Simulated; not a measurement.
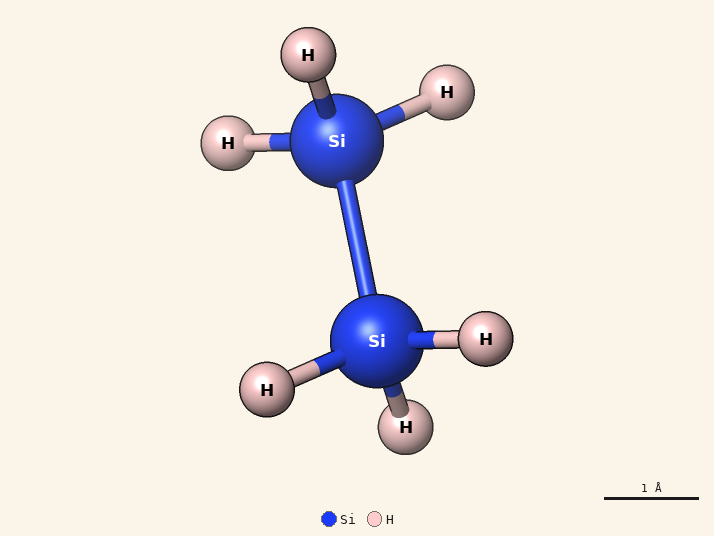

A ball-and-stick model of a molecule.

The geometry was computed by an optimisation with PBE0-D4/def2-TZVP. No frequency run is at hand to confirm it as a minimum.

Count the atoms of each element.

Answer. Si2H6, 8 atoms: 2 silicon and 6 hydrogen.

How many sets of symmetry-equivalent atoms are there?

Answer. 2: 2 Si, 6 H.

Run time: the PBE0-D4/def2-TZVP relaxation behind this (8 atoms in its input) needed 2.9 s of wall time on 4 threads of Arm Neoverse V1. The host was shared, so the time is rough. The program was a development build.
